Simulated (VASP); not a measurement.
**How biaxial strain in the (001) plane changes Al2Au (Fm-3m)**

How do stress and energy of Al2Au follow biaxial strain in the (001) plane?

Program: VASP 6.6.1. Level of theory: PBEsol; plane waves and PAW (Au, Al); cell typed or built by script, in the first sound run; inputs show where later runs differ. Results are calculated unless marked as measured.

### Step 1. Set-up

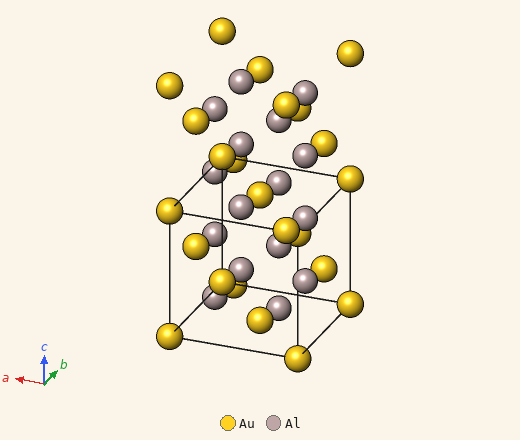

The starting structure, seen from a free direction (gold yellow, aluminium light grey). 1×1×2 cells are drawn. This picture shows the conventional cell, with its axes. Some periodic images of atoms are drawn too.

Coordinates:

```
Au Al
1.0
     0.00000    3.00000    3.00000
     3.00000    0.00000    3.00000
     3.00000    3.00000    0.00000
Au Al
1 2
Direct
  0.00000 0.00000 0.00000
  0.25000 0.25000 0.25000
  0.75000 0.75000 0.75000
```

### Step 2. Relax the crystal, PBEsol

The series starts from the cell that this level prefers, so that zero strain is near zero stress.

Level: PBEsol; plane waves and PAW (Au, Al); cell typed or built by script.

The input, INCAR:

```
SYSTEM = Al2Au
PREC = Accurate
ENCUT = 450
EDIFF = 1E-07
NELM = 120
ISMEAR = 1
SIGMA = 0.15
LREAL = .FALSE.
ALGO = Normal
GGA = PS
NBANDS = 14
LASPH = .TRUE.
LORBIT = 11
LWAVE = .FALSE.
LCHARG = .FALSE.
KPAR = 8
IBRION = 2
NSW = 40
ISIF = 3
EDIFFG = -0.005
POTIM = 0.4
```

The input, POSCAR:

```
Al2Au
1.0
    0.0000000000      3.0000000000      3.0000000000
    3.0000000000      0.0000000000      3.0000000000
    3.0000000000      3.0000000000      0.0000000000
Au Al
1 2
Direct
    0.0000000000      0.0000000000      0.0000000000
    0.2500000000      0.2500000000      0.2500000000
    0.7500000000      0.7500000000      0.7500000000
```

The input, KPOINTS:

```
Automatic mesh
0
Gamma
14 14 14
0 0 0
```

The projector-augmented-wave data sets are Au and Al (PBE family, release 64).

Started as:

```sh
$ mpirun -np 8 vasp_std
```

The log of the run:

```text
[banner, memory and clock lines left out]
running    8 mpi-ranks, on    1 nodes
[...]
|                                                                             |
|           W    W    AA    RRRRR   N    N  II  N    N   GGGG   !!!           |
|           W    W   A  A   R    R  NN   N  II  NN   N  G    G  !!!           |
|           W    W  A    A  R    R  N N  N  II  N N  N  G       !!!           |
|           W WW W  AAAAAA  RRRRR   N  N N  II  N  N N  G  GGG   !            |
|           WW  WW  A    A  R   R   N   NN  II  N   NN  G    G                |
|           W    W  A    A  R    R  N    N  II  N    N   GGGG   !!!           |
|                                                                             |
|     For optimal performance we recommend to set                             |
|       NCORE = 2 up to number-of-cores-per-socket                            |
|     NCORE specifies how many cores store one orbital (NPAR=cpu/NCORE).      |
|     This setting can greatly improve the performance of VASP for DFT.       |
[...]
DAV:   1    -0.134755448290E+02   -0.11312E-03   -0.14737E-03  3392   0.393E-01    0.693E-02
DAV:   2    -0.134754352391E+02    0.10959E-03   -0.39438E-04  3404   0.226E-01    0.216E-02
DAV:   3    -0.134754326648E+02    0.25744E-05   -0.88980E-06  3140   0.276E-02    0.114E-02
DAV:   4    -0.134754310959E+02    0.15688E-05   -0.23908E-06  3338   0.819E-03    0.196E-03
DAV:   5    -0.134754310208E+02    0.75169E-07   -0.25076E-07  2812   0.550E-03
   2 F= -.13475431E+02 E0= -.13475263E+02  d E =0.655849E-06
 trial-energy change:    0.000001  1 .order   -0.000002   -0.000016    0.000013
 step:   0.4418(harm=  0.5527)  dis= 0.00000  next Energy=   -13.475435 (dE=-0.341E-05)
[...]
N       E                     dE             d eps       ncg     rms          rms(c)
DAV:   1    -0.134754691532E+02   -0.38057E-04   -0.45808E-04  3386   0.219E-01    0.385E-02
DAV:   2    -0.134754346491E+02    0.34504E-04   -0.12345E-04  3356   0.126E-01    0.122E-02
DAV:   3    -0.134754342769E+02    0.37223E-06   -0.27850E-06  3122   0.155E-02    0.645E-03
DAV:   4    -0.134754343329E+02   -0.56011E-07   -0.74803E-07  3260   0.459E-03
   3 F= -.13475434E+02 E0= -.13475265E+02  d E =-.265626E-05
[...]
reached required accuracy - stopping structural energy minimisation
```

Run time: 29 s. Hardware: 8 MPI ranks of Intel Xeon Platinum 8488C (Sapphire Rapids), shared host; peak memory 1.8 GiB.

The logs omit lines about the potential files and the build; timing stands in the text.

Parts of OUTCAR (step 2):

```text
  Total       -0.0019486     -0.0019486     -0.0019486      0.0000000      0.0000000      0.0000000
  in kB       -0.0577940     -0.0577940     -0.0577940      0.0000000      0.0000000      0.0000000
  external PRESSURE =      -0.0577940 kB  Pullay stress =       0.0000000 kB

 POSITION                                       TOTAL-FORCE (eV/Angst)
 -----------------------------------------------------------------------------------
      0.00000      0.00000      0.00000         0.000000      0.000000      0.000000
      1.50018      1.50018      1.50018         0.000000      0.000000      0.000000
      4.50053      4.50053      4.50053        -0.000000     -0.000000     -0.000000
 -----------------------------------------------------------------------------------
    total drift:                                0.000000     -0.000000     -0.000000

  FREE ENERGIE OF THE ION-ELECTRON SYSTEM (eV)
  ---------------------------------------------------
  free  energy   TOTEN  =       -13.4754343329 eV

  energy  without entropy=      -13.4749252124  energy(sigma->0) =      -13.47526463

 reached required accuracy - stopping structural energy minimisation

[... 3 further parts left out ...]
[key lines of the parts left out:]
E-fermi :   7.6847
```

Numbers from this step:

- energy(sigma→0) of the program: -13.4753 eV
- stress, compression positive: xx, yy, zz -0.01, -0.01, -0.01 GPa
- volume: 54.019 Å³
- ionic steps: 3

### Step 3. Strain along the normal, PBEsol

One member in full: the plane is strained by -1 %, and the strain along the normal is moved by secant steps until the normal stress is under 0.012 GPa or five steps are spent; the atoms relax at each step.

This step took 3 runs, each at a new trial strain with the atoms of the one before; the last is shown.

Level: PBEsol; plane waves and PAW (Au, Al); cell typed or built by script.

INCAR, as its differences from that of step 2:

```diff
@@ -15,7 +15,7 @@
 LCHARG = .FALSE.
-KPAR = 8
-IBRION = 2
-NSW = 40
-ISIF = 3
-EDIFFG = -0.005
-POTIM = 0.4
+KPAR = 2
+IBRION = 1
+NSW = 25
+ISIF = 2
+EDIFFG = -0.004
+POTIM = 0.3
```

The input, POSCAR:

```
Al2Au
1.0
    0.0000000000      2.9703468070      3.0406330860
    2.9703468070      0.0000000000      3.0406330860
    2.9703468070      2.9703468070      0.0000000000
Au Al
1 2
Direct
    0.0000000000      0.0000000000      0.0000000000
    0.2500000000      0.2500000000      0.2500000000
    0.7500000000      0.7500000000      0.7500000000
```

KPOINTS is that of step 2.

Started as:

```sh
$ mpirun -np 2 vasp_std
```

The log of the run:

```text
[banner, memory and clock lines left out]
running    2 mpi-ranks, on    1 nodes
[...]
[... a notice as in an earlier step ...]

 LDA part: xc-table for (Slater+PW92), standard interpolation
 POSCAR, INCAR and KPOINTS ok, starting setup
[...]
entering main loop
       N       E                     dE             d eps       ncg     rms          rms(c)
DAV:   1     0.495184072856E+02    0.49518E+02   -0.64678E+03  7104   0.892E+02
DAV:   2    -0.134956297432E+02   -0.63014E+02   -0.57662E+02  8106   0.174E+02
DAV:   3    -0.148586721423E+02   -0.13630E+01   -0.13563E+01  8894   0.248E+01
DAV:   4    -0.148687861314E+02   -0.10114E-01   -0.10113E-01  7954   0.251E+00
[...]
DAV:  10    -0.134713999674E+02   -0.60096E-04   -0.15337E-04  8038   0.972E-02    0.381E-02
DAV:  11    -0.134713928672E+02    0.71002E-05   -0.76061E-06  8722   0.227E-02    0.132E-02
DAV:  12    -0.134713928322E+02    0.34946E-07   -0.87323E-07  7768   0.688E-03
   1 F= -.13471393E+02 E0= -.13471236E+02  d E =-.134714E+02
 BRION: g(F)=  0.438E-47 g(S)=  0.000E+00
 reached required accuracy - stopping structural energy minimisation
```

Run time: 83 s. Hardware: 2 MPI ranks; peak memory 0.55 GiB.

From OUTCAR (step 3):

```text
  Total        0.4011697      0.4011697      0.0014467      0.0000000     -0.0000000      0.0000000
  in kB       11.9792706     11.9792706      0.0431985      0.0000000     -0.0000000      0.0000000
  external PRESSURE =       8.0005799 kB  Pullay stress =       0.0000000 kB

 POSITION                                       TOTAL-FORCE (eV/Angst)
 -----------------------------------------------------------------------------------
      0.00000      0.00000      0.00000        -0.000000     -0.000000      0.000000
      1.48517      1.48517      1.52032         0.000000      0.000000      0.000000
      4.45552      4.45552      4.56095        -0.000000     -0.000000     -0.000000
 -----------------------------------------------------------------------------------
    total drift:                                0.000000     -0.000000     -0.000000

  FREE ENERGIE OF THE ION-ELECTRON SYSTEM (eV)
  ---------------------------------------------------
  free  energy   TOTEN  =       -13.4713928322 eV

  energy  without entropy=      -13.4709213763  energy(sigma->0) =      -13.47123568

[... 1 part as in an earlier step ...]

[... 3 further parts left out ...]
[key lines of the parts left out:]
E-fermi :   7.7639
```

This run gave:

```
energy(sigma→0) of the program : -13.4712 eV
stress, compression positive   : xx, yy, zz 1.20, 1.20, 0.00 GPa
ionic steps                    : 1
```

### Step 4. The whole series

The other members went through these steps as far as the tables show, with the same cutoff and, step by step, the same mesh; 28 runs are not shown. The session took 1.5 core hours (wall time by ranks) on a shared machine.

| in-plane strain (%) | strain along the normal (%) | in-plane stress, tension positive (GPa) | energy above the unstrained row (meV/atom) |
| --- | --- | --- | --- |
| -2.000 | 2.722 | -2.390 | 5.429 |
| -1.500 | 2.024 | ? | ? |
| -1.000 | 1.343 | -1.198 | 1.343 |
| -0.500 | 0.676 | -0.597 | 0.335 |
| 0 | 0.007 | -0.013 | 0.000 |
| 0.500 | -0.628 | 0.605 | 0.322 |
| 1.000 | -1.233 | 1.262 | 1.359 |
| 1.500 | -1.801 | 1.952 | 3.170 |
| 2.000 | -2.330 | 2.668 | 5.770 |

### Step 5. Stress from the known rows

Fitting a parabola to the 8 known rows (e: strain in %) gives stress = 0.03639 e² + 1.254 e − 0.007200 in GPa; the residuals are 0.021 GPa r.m.s.

At e = -1.5 this predicts -1.807 GPa.

### Step 6. Checking the prediction

The calculation gives -1.797 GPa, so the prediction is 0.010 GPa too low, within twice the residual of the fit.

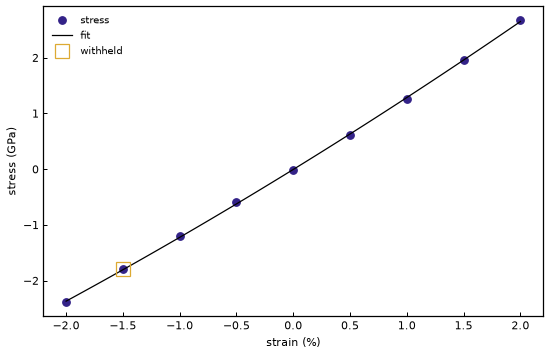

The rows, the fit and the withheld row.

Slopes at zero strain, from cubics through all rows: strain ratio -1.296, stress over strain 122 GPa.

### Step 7. Results

```json
{
  "error of the predicted stress": "-0.010 GPa",
  "ratio of normal to in-plane strain": "-1.296",
  "biaxial modulus": "122 GPa"
}
```

What this shows: As a check, the curvature of the energy gives 121 GPa for the same modulus (energy per volume = M × strain²), 1 % from the slope of the stress. These are static values: temperature and zero-point motion are left out. In a metal the slopes also depend on mesh and smearing, which were held through the series.

[Lines on the potential files, build, host, timing and source positions are cut from VASP's logs without a mark.]

[Logs are printed without paths, hosts, clocks, repeated set-up lines and the standing remarks that a program may print on its own settings, such as how far it seeks lower states.]

[Hosts, paths, dates, database ids (printed as entryN), source tags and the programs' standing remarks are cut or masked in the printed files.]

[In band tables of VASP the shares of atoms and orbitals are scaled to a sum of 1 inside the atoms' spheres.]
